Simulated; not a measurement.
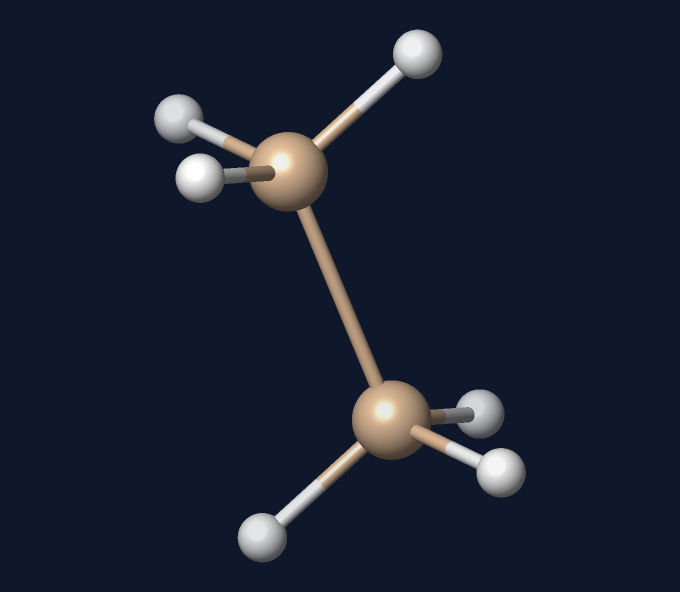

Rendered structure (ball-and-stick style). Every bond is drawn as one stick, whatever its order. Colours: silicon light orange, hydrogen white.

The computed structure is the end point of a PBE0-D4/def2-TZVP optimisation.

What does the picture show?

Formula Si2H6. This geometry has D3d symmetry. Coordination: 2 Si tetrahedral.

More results for the same structure follow; atom numbers are the same in all pictures, views and colours differ.

### Geometry

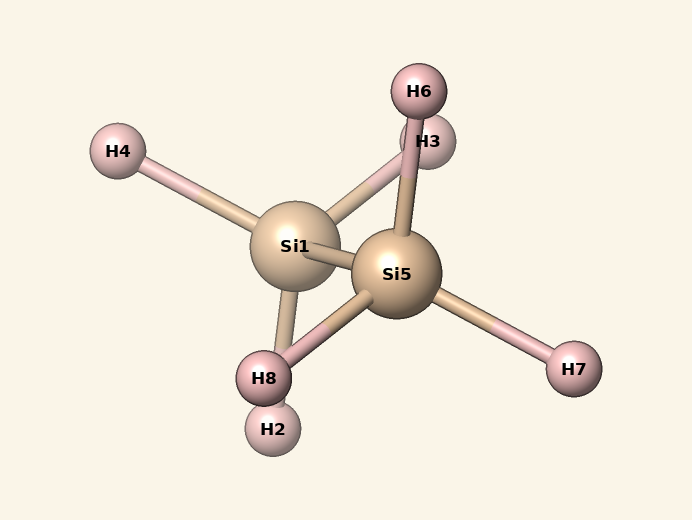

Si1 lies behind Si5. The molecule seen a little off the Si5–Si1 bond, Si5 in front. Distant atoms are faded towards the background colour.

**What is the torsion angle H6–Si5–Si1–H2? The sign is positive where the front bond must turn clockwise to cover the back bond.**

180°, antiperiplanar (anti). The bonds about Si5–Si1 are staggered.

### Vibrations

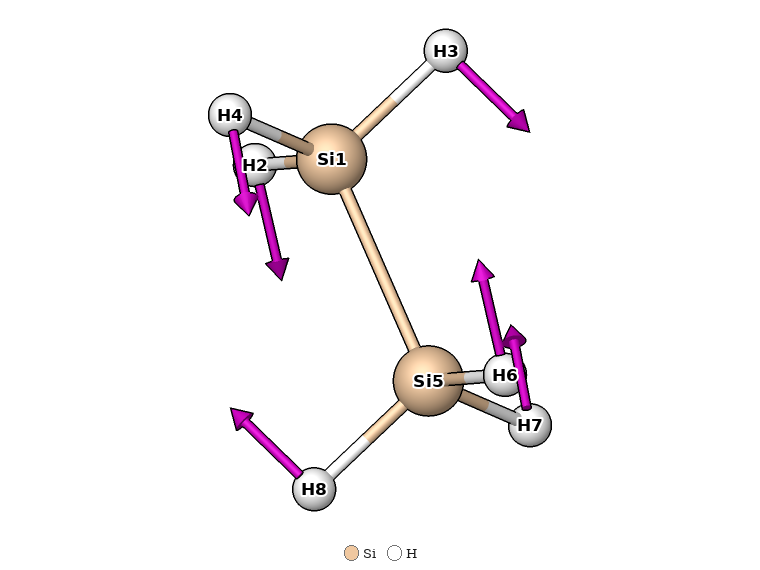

The arrows show one normal mode. Harmonic vibrations computed with RKS PBE0-D4/def2-TZVP at a stationary point of the same level.

**Describe the motion.**

Mostly H–Si–Si bending.

**At what wavenumber does it lie?**

909 cm⁻¹; it is mode 8 of 18 counted from the lowest.

### Charges

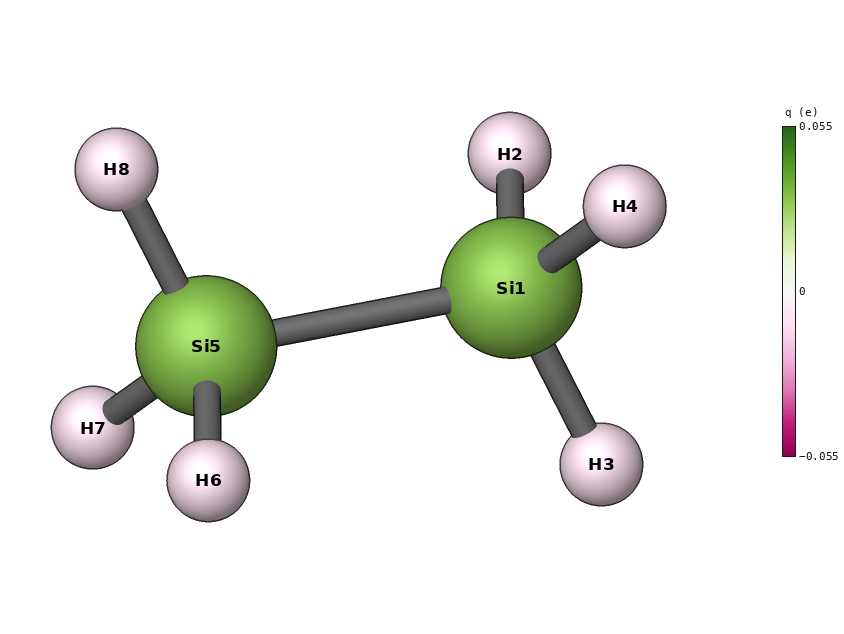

Atoms are coloured by their Mulliken charges. Method: RKS PBE0-D4/def2-TZVP.

List the Mulliken charges.

| atom | value (e) |
| --- | --- |
| Si1 | 0.03 |
| H2 | −0.01 |
| H3 | −0.01 |
| H4 | −0.01 |
| Si5 | 0.03 |
| H6 | −0.01 |
| H7 | −0.01 |
| H8 | −0.01 |

### Thermal motion

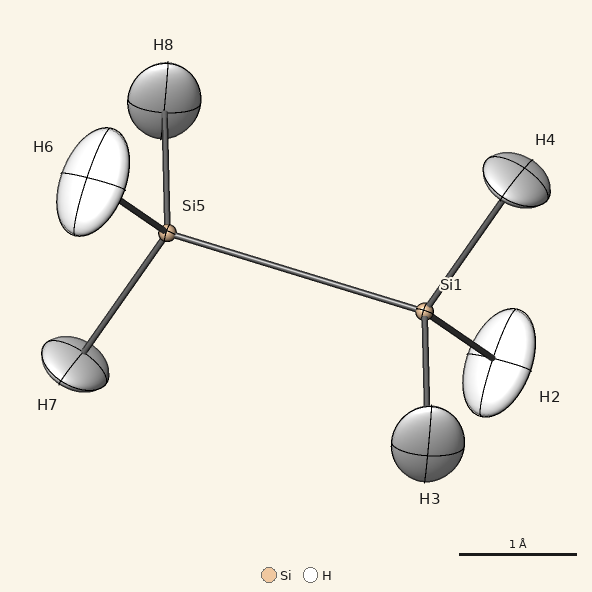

Displacement ellipsoids at the 50 % level, from the internal vibrations of the free molecule (harmonic, no overall translation or rotation; no half-axis is drawn under 0.075 Å). Vibrations computed with RKS PBE0-D4/def2-TZVP. Temperature: 400 K.

**Which atom has the largest mean-square displacement?**

H2, H3, H4, H6, H7, H8, with U_eq = 0.0493 Å².

**Does H8 move more along its bond or across it?**

Across it: the root-mean-square amplitude is 0.086 Å along the bond and up to 0.316 Å across, since bending and torsion are softer than stretching.

Give the displacement parameters, one line for each set of equivalent atoms.

```json
{"atom": "Si1, Si5", "U_eq (Å²)": "0.00045", "rms amplitudes (Å)": "0.013, 0.013, 0.032"}
{"atom": "H2, H3, H4, H6…", "U_eq (Å²)": "0.0491", "rms amplitudes (Å)": "0.086, 0.201, 0.316"}
```

Mulliken values depend strongly on the basis set and can even reverse the polarity of a bond.

Wall times with 8 atoms in the input: PBE0-D4/def2-TZVP relaxation, 3.1 s; PBE0-D4/def2-TZVP vibrational analysis, 16 s. They ran on 8 threads of Arm Neoverse V1. Launch command: `dft run in.yaml --threads 8 --pin off --events-out ev --progress --plain --max-ram 19148MiB`. The times give a sense of scale, and aren't a controlled comparison. The hosts were shared with other jobs. The program was a development build.
